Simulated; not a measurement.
# AgW3: one candidate structure, part 2 of 4

Where does AgW3 go from the start given, Ni3Sn (D0_19) type (P6_3/mmc, No. 194)?

DFT PBE, scalar-relativistic, plane waves, PAW. Earlier steps stand in the parts before.

## Step 3: A loose first relaxation

The input, input.yaml:

```yaml
crystal:
  lattice:
    - [5.8212407426, 0.0, 0.0]
    - [-2.9106203713, 5.0413423646, 0.0]
    - [0.0, 0.0, 4.6724438687]
  atoms:
    - { symbol: Ag, position: [0.3333333333, 0.6666666667, 0.25] }
    - { symbol: Ag, position: [0.6666666667, 0.3333333333, 0.75] }
    - { symbol: W, position: [0.833, 0.666, 0.25] }
    - { symbol: W, position: [0.167, 0.833, 0.75] }
    - { symbol: W, position: [0.334, 0.167, 0.25] }
    - { symbol: W, position: [0.167, 0.334, 0.75] }
    - { symbol: W, position: [0.833, 0.167, 0.25] }
    - { symbol: W, position: [0.666, 0.833, 0.75] }
basis:
  ecutwfc: 420
kpoints:
  mp_grid: { grid: [3, 3, 4] }
hamiltonian:
  xc: pbe
scf:
  occupations: { method: gaussian, width: 0.1 }
  lower_state_search: "off"
output:
  forces: true
  stress: true
  eigenvalues: true
relax:
  adjacent_minimum: "off"
  f_tol: 0.04
  max_steps: 70
  cell: { stress_tol: 0.4 }
```

Launch:

```console
dft run input.yaml --threads 1 --pin off --max-ram 2560MiB --backend cpu --events-out ev --progress --plain --runs-dir out
```

The program printed:

```text
Warning: RAYON_NUM_THREADS=1 ignored (pool sized by the plan → 1); use --threads N
Engine: dft, x86_64-unknown-linux-gnu
Pseudopotentials: kind: paw
Pseudopotential: Ag, paw, valence charge 19, recommended cutoff 420 eV (normal), Ag.paw
Pseudopotential: W, paw, valence charge 14, recommended cutoff 420 eV (normal), W.paw
Functional definition: PBE
  parameter kappa = 0.804
  parameter beta = 0.06672455060314922
  exchange = pbe_x(kappa = kappa, mu = beta*pi^2/3)
  correlation = pbe_c(beta = beta)
Crystal: 8 atoms, lattice volume = 137.122 Å³
Basis set: ecut = 420 eV, 2691 PW (Γ), exchange–correlation on 80×80×64 points (8 copies of the dense FFT grid, shifted against one another)
Bands: 74, of which v1, the nominal top of the filled ones, is band 61 counted from 1 (60 counted from 0)
Symmetry: 24 space group operations
Space group: P63/mmc (ITA 194), of the structure as read, at distance tolerance 5.2e-5 Å
k-points: 9 of 36
Non-local potential: Ag, projectors of the file, l = 0: 3, l = 1: 2, l = 2: 2, l = 3: 1
Non-local potential: W, projectors of the file, l = 0: 3, l = 1: 2, l = 2: 2, l = 3: 1
PAW form: soft (Blöchl's): semilocal exchange-correlation on the pseudo side does not see the compensation charge
PAW one-centre angular grid: Ag, 590 points (default); XC on 64 Gauss nodes
PAW one-centre angular grid: W, 590 points (default); XC on 64 Gauss nodes
Initial density: superposition of atomic densities (neutral atoms: chi_scale 0, normalization atom), corrected by the library's trained network
Initial wavefunctions: pseudopotential atomic-orbital guess
Functional: x = pbe(κ = 0.804, μ = 0.2195149727645171), c = pbe(β = 0.06672455060314922)
SCF iter   1: F=—  HF=-77485.305606 eV  |F-HF|=—  |Δ(HF+E_count)|=         —  Δρ=6.87e-3  dr2=6.91e-2  ethr=1.77e-3  ⟨swp⟩=4.9  Hψ=2053  notcnv=0
preconditioner: auto → Kerker (q_TF=auto, 2.676 Å⁻¹)  [metal: Δε(μ)=0.028 eV  Ē_g=5.457 eV  σ=0.100 eV  W_gap=0.16  n_scr=44 (ndim 8)  ℏωp=24.2 eV  f_vac=0.000  D(μ)=9.07/eV (n_scr^D=94)]
SCF iter   2: F=—  HF=-77485.301641 eV  |F-HF|=—  |Δ(HF+E_count)|=   3.96e-3  Δρ=4.03e-3  dr2=2.90e-2  ethr=5.66e-5  ⟨swp⟩=1.8  Hψ=822  notcnv=0
SCF iter   3: F=—  HF=-77485.297653 eV  |F-HF|=—  |Δ(HF+E_count)|=   3.99e-3  Δρ=5.85e-4  dr2=3.10e-4  ethr=2.37e-5  ⟨swp⟩=2.0  Hψ=844  notcnv=0
SCF iter   4: F=—  HF=-77485.297606 eV  |F-HF|=—  |Δ(HF+E_count)|=   4.73e-5  Δρ=1.92e-4  dr2=6.38e-5  ethr=2.54e-7  ⟨swp⟩=2.0  Hψ=1123  notcnv=0
SCF iter   5: F=—  HF=-77485.297526 eV  |F-HF|=—  |Δ(HF+E_count)|=   7.99e-5  Δρ=5.10e-5  dr2=4.95e-6  ethr=5.23e-8  ⟨swp⟩=2.0  Hψ=814  notcnv=0
SCF iter   6: F=—  HF=-77485.297525 eV  |F-HF|=—  |Δ(HF+E_count)|=   6.86e-7  Δρ=1.08e-5  dr2=1.85e-7  ethr=4.06e-9  ⟨swp⟩=2.0  Hψ=860  notcnv=0
SCF iter   7: F=-77485.297525 eV  HF=-77485.297525 eV  |F-HF|=3.20e-10  |Δ(HF+E_count)|=   1.62e-8  Δρ=1.84e-6  dr2=3.25e-9  ethr=8.20e-11  ⟨swp⟩=8.8  Hψ=2489  notcnv=0
SCF 1 converged in 7 iterations: F = -77485.297525 eV  dr2 = 3.25e-9
relax step   1: F+E_penalty+E_count = -77485.29752515 eV  Δ(F+E_penalty+E_count) = +0.000e0 eV  max|allowed force component| = 1.696e0 eV/Å  Δτ_max = 0.0000 Å  P = -12.574 GPa  Ω = 137.122 Å³  (7 SCF iters, dr2 threshold 1.00e-7 eV, accepted)
Crystal: 8 atoms, lattice volume = 120.424 Å³
Basis set: ecut = 420 eV, 2355 PW (Γ), exchange–correlation on 80×80×64 points (8 copies of the dense FFT grid, shifted against one another)
Initial density: handed on by an earlier stage of this run
Initial wavefunctions: those handed on with the density
SCF iter   1: F=—  HF=-77485.389151 eV  |F-HF|=—  |Δ(HF+E_count)|=         —  Δρ=3.72e-2  dr2=4.24e0  ethr=3.10e-3  ⟨swp⟩=6.7  Hψ=2422  notcnv=0  defer=3
preconditioner: auto → Resta (q_TF=auto, 2.734 Å⁻¹)  ε∞=17.9  [insulator: Δε(μ)=0.225 eV  Ē_g=6.269 eV  σ=0.100 eV  W_gap=0.79  n_scr=44 (ndim 8)  ℏωp=25.8 eV  f_vac=0.000  D(μ)=2.54/eV (n_scr^D=20)  ε∞_Penn≈17.9]
SCF iter   2: F=—  HF=-77484.822598 eV  |F-HF|=—  |Δ(HF+E_count)|=   5.67e-1  Δρ=2.01e-2  dr2=1.38e0  ethr=3.10e-3  ⟨swp⟩=2.0  Hψ=829  notcnv=0  defer=47
SCF iter   3: F=—  HF=-77484.534244 eV  |F-HF|=—  |Δ(HF+E_count)|=   2.88e-1  Δρ=3.07e-3  dr2=1.86e-2  ethr=1.13e-3  ⟨swp⟩=2.4  Hψ=923  notcnv=0  defer=49
SCF iter   4: F=—  HF=-77484.530702 eV  |F-HF|=—  |Δ(HF+E_count)|=   3.54e-3  Δρ=1.29e-3  dr2=1.91e-3  ethr=1.52e-5  ⟨swp⟩=2.2  Hψ=967  notcnv=0  defer=46
SCF iter   5: F=—  HF=-77484.530195 eV  |F-HF|=—  |Δ(HF+E_count)|=   5.07e-4  Δρ=1.69e-4  dr2=2.95e-5  ethr=1.57e-6  ⟨swp⟩=2.0  Hψ=872  notcnv=0  defer=46
SCF iter   6: F=—  HF=-77484.530152 eV  |F-HF|=—  |Δ(HF+E_count)|=   4.20e-5  Δρ=5.14e-5  dr2=1.74e-6  ethr=2.42e-8  ⟨swp⟩=2.1  Hψ=926  notcnv=0  defer=46
SCF iter   7: F=-77484.530153 eV  HF=-77484.530153 eV  |F-HF|=2.50e-8  |Δ(HF+E_count)|=   2.11e-7  Δρ=7.19e-6  dr2=5.34e-8  ethr=6.56e-10  ⟨swp⟩=10.3  Hψ=2760  notcnv=0
SCF 2 converged in 7 iterations: F = -77484.530153 eV  dr2 = 5.34e-8
relax step   2: F+E_penalty+E_count = -77484.53015268 eV  Δ(F+E_penalty+E_count) = +7.674e-1 eV  max|allowed force component| = 3.426e0 eV/Å  Δτ_max = 0.1625 Å  P = +33.157 GPa  Ω = 120.424 Å³  energy of the carried Pulay correction = +6.502e-3 eV  (7 SCF iters, dr2 threshold 8.00e-7 eV, rejected (line search))
Crystal: 8 atoms, lattice volume = 132.068 Å³
Basis set: ecut = 420 eV, 2619 PW (Γ), exchange–correlation on 80×80×64 points (8 copies of the dense FFT grid, shifted against one another)
iter 1 solved again at ethr=2.21e-3 eV; its pass at ethr=3.10e-3 eV (dr2=2.69e0 eV) is discarded
SCF iter   1: F=—  HF=-77486.535276 eV  |F-HF|=—  |Δ(HF+E_count)|=         —  Δρ=2.70e-2  dr2=2.68e0  ethr=2.21e-3  ⟨swp⟩=1.0  Hψ=2891  notcnv=0
preconditioner: auto → Kerker (q_TF=auto, 2.692 Å⁻¹)  [metal: Δε(μ)=0.079 eV  Ē_g=5.979 eV  σ=0.100 eV  W_gap=0.40  n_scr=44 (ndim 8)  ℏωp=24.6 eV  f_vac=0.000  D(μ)=5.74/eV (n_scr^D=46)]
SCF iter   2: F=—  HF=-77486.211035 eV  |F-HF|=—  |Δ(HF+E_count)|=   3.24e-1  Δρ=1.54e-2  dr2=1.05e0  ethr=2.20e-3  ⟨swp⟩=2.0  Hψ=757  notcnv=0
SCF iter   3: F=—  HF=-77485.997973 eV  |F-HF|=—  |Δ(HF+E_count)|=   2.13e-1  Δρ=2.28e-3  dr2=1.43e-2  ethr=8.62e-4  ⟨swp⟩=2.0  Hψ=975  notcnv=0  defer=52
SCF iter   4: F=—  HF=-77485.995721 eV  |F-HF|=—  |Δ(HF+E_count)|=   2.25e-3  Δρ=1.07e-3  dr2=1.04e-3  ethr=1.17e-5  ⟨swp⟩=2.0  Hψ=872  notcnv=0  defer=52
SCF iter   5: F=—  HF=-77485.995573 eV  |F-HF|=—  |Δ(HF+E_count)|=   1.48e-4  Δρ=2.27e-4  dr2=1.14e-4  ethr=8.53e-7  ⟨swp⟩=2.4  Hψ=1026  notcnv=0  defer=52
SCF iter   6: F=—  HF=-77485.995552 eV  |F-HF|=—  |Δ(HF+E_count)|=   2.05e-5  Δρ=3.72e-5  dr2=2.40e-6  ethr=9.32e-8  ⟨swp⟩=2.0  Hψ=870  notcnv=0  defer=52
SCF iter   7: F=—  HF=-77485.995469 eV  |F-HF|=—  |Δ(HF+E_count)|=   8.36e-5  Δρ=4.88e-6  dr2=3.40e-8  ethr=1.97e-9  ⟨swp⟩=2.0  Hψ=871  notcnv=0  defer=52
SCF iter   8: F=-77485.995469 eV  HF=-77485.995469 eV  |F-HF|=1.44e-9  |Δ(HF+E_count)|=   6.13e-9  Δρ=1.13e-6  dr2=2.36e-9  ethr=4.20e-12  ⟨swp⟩=10.0  Hψ=2801  notcnv=0
SCF 3 converged in 8 iterations: F = -77485.995469 eV  dr2 = 2.36e-9
relax step   3: F+E_penalty+E_count = -77485.99546850 eV  Δ(F+E_penalty+E_count) = -6.979e-1 eV  max|allowed force component| = 7.666e-1 eV/Å  Δτ_max = 0.0554 Å  P = -3.656 GPa  Ω = 132.068 Å³  energy of the carried Pulay correction = +1.883e-3 eV  (8 SCF iters, accepted)
[... 11 lines left out ...]
relax step   4: F+E_penalty+E_count = -77486.10571937 eV  Δ(F+E_penalty+E_count) = -1.103e-1 eV  max|allowed force component| = 2.887e-1 eV/Å  Δτ_max = 0.0297 Å  P = -0.295 GPa  Ω = 131.069 Å³  energy of the carried Pulay correction = +2.263e-3 eV  (6 SCF iters, dr2 threshold 8.00e-7 eV, accepted)
[... 11 lines left out ...]
relax step   5: F+E_penalty+E_count = -77486.11892217 eV  Δ(F+E_penalty+E_count) = -1.320e-2 eV  max|allowed force component| = 1.395e-1 eV/Å  Δτ_max = 0.0232 Å  P = +0.452 GPa  Ω = 131.530 Å³  energy of the carried Pulay correction = +2.087e-3 eV  (6 SCF iters, dr2 threshold 8.00e-7 eV, accepted)
[... 11 lines left out ...]
relax step   6: F+E_penalty+E_count = -77486.12165096 eV  Δ(F+E_penalty+E_count) = -2.729e-3 eV  max|allowed force component| = 8.008e-3 eV/Å  Δτ_max = 0.0047 Å  P = +0.243 GPa  Ω = 131.486 Å³  energy of the carried Pulay correction = +2.104e-3 eV  (6 SCF iters, dr2 threshold 8.00e-7 eV, accepted)
[... 12 lines left out ...]
relax step   7: F+E_penalty+E_count = -77486.12177189 eV  Δ(F+E_penalty+E_count) = -1.209e-4 eV  max|allowed force component| = 1.692e-3 eV/Å  Δτ_max = 0.0004 Å  P = -0.006 GPa  Ω = 131.598 Å³  energy of the carried Pulay correction = +2.061e-3 eV  (6 SCF iters, dr2 threshold 4.05e-7 eV, accepted)
Initial wavefunctions: pseudopotential atomic-orbital guess (no wavefunctions were taken with the density)
iter 1 solved again at ethr=1.87e-7 eV; its pass at ethr=3.10e-3 eV (dr2=2.28e-4 eV) is discarded
SCF iter   1: F=—  HF=-77486.119544 eV  |F-HF|=—  |Δ(HF+E_count)|=         —  Δρ=1.19e-4  dr2=2.89e-6  ethr=1.87e-7  ⟨swp⟩=3.0  Hψ=3599  notcnv=0
preconditioner: auto → Kerker (q_TF=auto, 2.694 Å⁻¹)  [metal: Δε(μ)=0.103 eV  Ē_g=5.846 eV  σ=0.100 eV  W_gap=0.45  n_scr=44 (ndim 8)  ℏωp=24.7 eV  f_vac=0.000  D(μ)=6.76/eV (n_scr^D=70)]
SCF iter   2: F=—  HF=-77486.119470 eV  |F-HF|=—  |Δ(HF+E_count)|=   7.38e-5  Δρ=6.23e-5  dr2=7.59e-7  ethr=2.37e-9  ⟨swp⟩=3.0  Hψ=1323  notcnv=0
SCF iter   3: F=—  HF=-77486.119470 eV  |F-HF|=—  |Δ(HF+E_count)|=   3.09e-7  Δρ=8.23e-6  dr2=1.55e-8  ethr=6.22e-10  ⟨swp⟩=2.0  Hψ=1214  notcnv=0
iter 4 did not close the SCF: its close was put off for the readings that it lacked (scf_convergence_deferred on its scf_iter line)
SCF iter   4: F=-77486.119470 eV  HF=-77486.119470 eV  |F-HF|=4.66e-10  |Δ(HF+E_count)|=   7.49e-9  Δρ=9.58e-7  dr2=9.73e-10  ethr=1.27e-11  ⟨swp⟩=2.1  Hψ=1082  notcnv=0
iter 5 did not close the SCF: its close was put off for the readings that it lacked (scf_convergence_deferred on its scf_iter line)
SCF iter   5: F=-77486.119470 eV  HF=-77486.119470 eV  |F-HF|=1.46e-11  |Δ(HF+E_count)|=  1.16e-10  Δρ=1.18e-7  dr2=3.19e-11  ethr=1.00e-12  ⟨swp⟩=2.0  Hψ=826  notcnv=0
SCF iter   6: F=-77486.119470 eV  HF=-77486.119470 eV  |F-HF|=5.82e-11  |Δ(HF+E_count)|=  5.82e-11  Δρ=3.27e-8  dr2=1.83e-12  ethr=1.00e-12  ⟨swp⟩=1.9  Hψ=1382  notcnv=0
SCF 8 converged in 6 iterations: F = -77486.119470 eV  dr2 = 1.83e-12
relax step   8: F+E_penalty+E_count = -77486.11947028 eV  Δ(F+E_penalty+E_count) = +2.302e-3 eV  max|allowed force component| = 1.468e-3 eV/Å  Δτ_max = 0.0000 Å  P = -0.003 GPa  Ω = 131.598 Å³  stress off target by 1.14e-2 GPa  SCF on the basis re-selected at this cell (its energy is not comparable with the rows above)  (6 SCF iters)
basis re-selected at this cell: Δ(F+E_penalty+E_count) = +2.302e-3 eV, ΔP = +0.003 GPa vs the last step (what re-selecting the basis moved, of the pressure what is left beyond the Pulay correction that the steps carried, after the strain that the cell walked since its last selection, with what the two solves' SCF thresholds leave and, on support functions, any second-order correction that the steps lacked; it is no measure of the basis error at this ecutwfc). This SCF's stress stands 1.14e-2 GPa from its target on what of the cell is left free (relax.cell.stress_tol is 4.00e-1 GPa) and its largest allowed force component is 1.47e-3 eV/Å (relax.f_tol is 4.00e-2 eV/Å): within both
SCF converged after 6 iterations
Free energy (F): -77486.119470 eV
Harris-Foulkes:  -77486.119470 eV  (|F-HF|=5.82e-11)
Internal energy: -77486.085665 eV  (E = F + TS)
E sigma→0 (E₀):  -77486.102568 eV
Entropy (-TS):   -0.033805 eV (-4.226 meV/atom)
Fermi energy:    20.560326 eV
--- Per-component energies (eV) ---
  E_band       = -987.763173
  E_kinetic    = 3746.740864
  E_local      = -8360.740870  (includes V_loc(G=0)·N_el)
  E_nonlocal   = 161.144461
  E_hartree    = 3464.326850
  E_xc         = -1970.212090
  E_vxc        = -1901.485557  (∫ρ·V_xc dr)
  E_paw        = -59172.528457  (= ΣΔE_a)
  E_vpaw       = -1562.076105  (= ΣTr[D̂ρ^β])
  E_aug_tail   = 0.000247  (compensation charges beyond the density's cutoff)
  E_ewald      = -15354.816669
  E_smearing   = -0.033805  (= −TS)
  E_closure    = 0.000000  (closes the sum)
  Σ components = -77486.119470   (vs F -77486.119470, Δ=0.00e0)
--- Forces (eV/Å), atoms counted from 1 ---
  atom   1  Ag     0.00000000    -0.00000000    -0.00000000
  atom   2  Ag     0.00000000     0.00000000     0.00000000
  atom   3  W     -0.00000000     0.00146788    -0.00000000
  atom   4  W     -0.00127122     0.00073394    -0.00000000
  atom   5  W     -0.00127122    -0.00073394     0.00000000
  atom   6  W     -0.00000000    -0.00146788     0.00000000
  atom   7  W      0.00127122    -0.00073394     0.00000000
  atom   8  W      0.00127122     0.00073394    -0.00000000
  max |Σ_I F_I| component: 1.02e-17 eV/Å
--- Stress (GPa, compression-positive) ---
        0.000997       0.000000      -0.000000
        0.000000       0.000997       0.000000
       -0.000000       0.000000      -0.011410
  P = ⅓ Tr σ = -0.0031 GPa (-0.031 kbar)
--- Band table (eV; the first three rows and the last of 9) ---
  k-point 0: bands = ["-72.1837", "-72.1836", "-53.0613", "-52.9717", "-52.9717", "-52.9654", "-52.9244", "-52.9244", "-35.6293", "-35.6293", "-35.6282", "-35.6282", "-35.6186", "-35.6176", "-17.8497", "-17.7731", "-17.6267", "-17.5162", "-17.5162", "-17.4523", "-17.4523", "-17.4170", "-17.4170", "-17.1945", "-16.9375", "-16.9375", "-16.8949", "-16.8559", "-16.8559", "-16.8538", "-16.8538", "-16.7852", "11.7344", "14.1253", "14.3641", "14.3641", "14.4816", "14.4816", "14.6320", "14.6953", "14.6953", "15.4949", "15.4949", "15.5586", "16.0178", "17.1358", "17.6169", "17.6169", "17.6311", "18.3512", "18.3512", "18.9975", "18.9975", "19.2641", "19.3202", "19.3202", "19.6622", "20.0005", "20.0040", "20.0040", "20.4306", "20.4306", "20.9196", "23.1110", "23.1110", "23.2160", "23.2160", "23.3358", "23.3358", "23.8464", "23.8464", "24.1393", "25.1785", "25.4282"]
  k-point 1: bands = ["-72.1836", "-72.1836", "-53.0474", "-52.9795", "-52.9648", "-52.9648", "-52.9313", "-52.9313", "-35.6292", "-35.6292", "-35.6284", "-35.6284", "-35.6184", "-35.6177", "-17.8369", "-17.7836", "-17.6472", "-17.6472", "-17.5400", "-17.5400", "-17.5094", "-17.1985", "-17.1985", "-17.1516", "-16.9398", "-16.9375", "-16.9375", "-16.9158", "-16.8598", "-16.8598", "-16.8418", "-16.8418", "12.3608", "14.1009", "14.1009", "14.1646", "14.4209", "14.4209", "14.8423", "14.9343", "15.0897", "15.0897", "15.3128", "15.3128", "16.2887", "16.8273", "17.5718", "18.0587", "18.0587", "18.1992", "18.1992", "18.3954", "18.4449", "18.4449", "19.0720", "19.0720", "19.9298", "20.2722", "20.5517", "20.5517", "21.3551", "21.3551", "21.7689", "22.5896", "22.5896", "22.8626", "22.8626", "23.1996", "23.5283", "23.5283", "23.6045", "23.6045", "24.4529", "24.9367"]
  k-point 2: bands = ["-72.1836", "-72.1836", "-53.0136", "-53.0136", "-52.9480", "-52.9480", "-52.9480", "-52.9480", "-35.6289", "-35.6289", "-35.6289", "-35.6289", "-35.6180", "-35.6180", "-17.8086", "-17.8086", "-17.6580", "-17.6580", "-17.6580", "-17.6580", "-17.2196", "-17.2196", "-17.0468", "-17.0468", "-16.9917", "-16.9917", "-16.9917", "-16.9917", "-16.8589", "-16.8589", "-16.8589", "-16.8589", "13.7266", "13.7266", "14.2053", "14.2053", "14.2053", "14.2053", "15.1319", "15.1319", "15.1667", "15.1667", "15.1667", "15.1667", "15.4745", "15.4745", "18.2359", "18.2359", "18.2359", "18.2359", "18.2375", "18.2375", "18.6788", "18.6788", "18.6788", "18.6788", "20.6566", "20.6566", "21.2463", "21.2463", "21.2463", "21.2463", "22.0017", "22.0017", "22.5660", "22.5660", "22.5660", "22.5660", "23.6580", "23.6580", "23.6580", "23.6580", "23.9165", "23.9165"]
  k-point 8: bands = ["-72.1836", "-72.1836", "-53.0021", "-53.0021", "-52.9596", "-52.9596", "-52.9480", "-52.9480", "-35.6286", "-35.6286", "-35.6285", "-35.6285", "-35.6180", "-35.6180", "-17.6615", "-17.6615", "-17.6275", "-17.6275", "-17.6066", "-17.6066", "-17.1786", "-17.1786", "-17.1104", "-17.1104", "-17.0859", "-17.0859", "-16.9858", "-16.9858", "-16.9371", "-16.9371", "-16.9313", "-16.9313", "14.7428", "14.7428", "14.7855", "14.7855", "14.9742", "14.9742", "15.0919", "15.0919", "15.2423", "15.2423", "16.0456", "16.0456", "16.2576", "16.2576", "16.5419", "16.5419", "17.6101", "17.6101", "18.1134", "18.1134", "18.3324", "18.3324", "19.0358", "19.0358", "19.0554", "19.0554", "19.3611", "19.3611", "20.5394", "20.5394", "21.3035", "21.3035", "22.5156", "22.5156", "22.9444", "22.9444", "23.2939", "23.2939", "23.4807", "23.4807", "23.6238", "23.6238"]
--- Relaxed structure (7 steps of the walk, 6 accepted, 1 SCFs on fresh bases) ---
  F+E_penalty+E_count = -77486.11947028 eV   max|allowed force component| = 1.468e-3 eV/Å   (the final SCF, on the basis selected at the relaxed cell)
  cell:  # Å, volume = 131.5977 Å³
    - [5.7332569358775425, -3.397093160269429e-35, 1.0145984905338027e-33]
    - [-2.8666284679387712, 4.965146152893282, -5.0729924526690135e-34]
    - [6.980330000704253e-34, 0.0, 4.622904454683952]
  atoms:
    - { symbol: Ag, position: [0.3333333333333333, 0.6666666666666667, 0.25] }
    - { symbol: Ag, position: [0.6666666666666667, 0.3333333333333333, 0.75] }
    - { symbol: W, position: [0.8432433288775196, 0.6864866577550394, 0.25] }
    - { symbol: W, position: [0.1567566711224802, 0.8432433288775195, 0.75] }
    - { symbol: W, position: [0.3135133422449606, 0.1567566711224803, 0.25] }
    - { symbol: W, position: [0.1567566711224803, 0.3135133422449606, 0.75] }
    - { symbol: W, position: [0.8432433288775195, 0.1567566711224803, 0.25] }
    - { symbol: W, position: [0.6864866577550393, 0.8432433288775195, 0.75] }
```

Wall time 81 s (1 thread of Intel Xeon Platinum 8259CL at 2.50GHz (Skylake/Cascade Lake), shared host); peak memory 0.5 GiB.

Relaxation path:

| step | energy from step 1 (eV/cell) | largest force component (eV/Å) | pressure (GPa) | volume (Å³) |
| --- | --- | --- | --- | --- |
| 1 | 0.0000 | 1.6965 | -12.57 | 137.12 |
| 2 | 0.7674 | 3.4264 | 33.16 | 120.42 |
| 3 | -0.6979 | 0.7666 | -3.66 | 132.07 |
| 4 | -0.8082 | 0.2887 | -0.29 | 131.07 |
| 5 | -0.8214 | 0.1395 | 0.45 | 131.53 |
| 6 | -0.8241 | 0.0080 | 0.24 | 131.49 |
| 7 | -0.8242 | 0.0017 | -0.01 | 131.60 |
| 8 | -0.8219 | 0.0015 | 0.00 | 131.60 |

Step 1 is the start. Step 8 repeats the geometry before it on a plane-wave basis chosen anew for that cell, so its energy need not be comparable with the rows above. Step 2 was tried and not accepted.

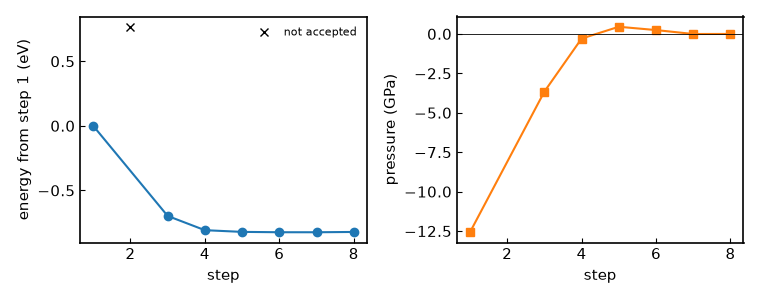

Energy and pressure along the relaxation.

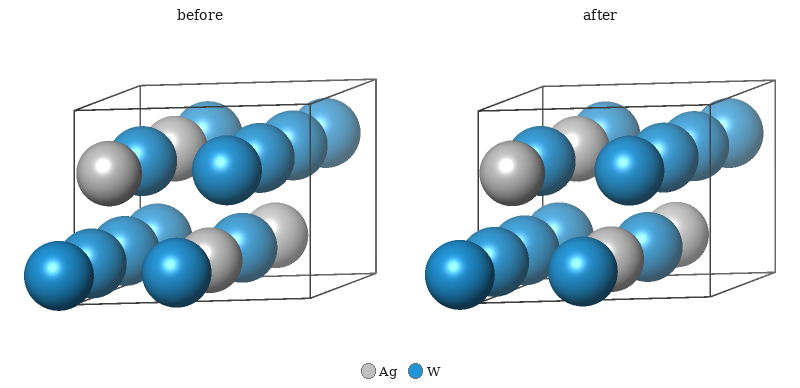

The structure before (left) and after (right) the relaxation, drawn at the same scale.

|  | before | after | change |
| --- | --- | --- | --- |
| a (Å) | 5.821 | 5.733 | -1.5 % |
| b (Å) | 5.821 | 5.733 | -1.5 % |
| c (Å) | 4.672 | 4.623 | -1.1 % |
| volume (Å³/atom) | 17.14 | 16.45 | -4.0 % |
| shortest distance (Å) | 2.876 | 2.696 | -6.2 % |
| space group (0.01 Å) | P6_3/mmc | P6_3/mmc | same |

Forces and stress were held to the start's 24 operations: a distortion of lower symmetry was not tested.

(Part 2 of 4 ends here.)
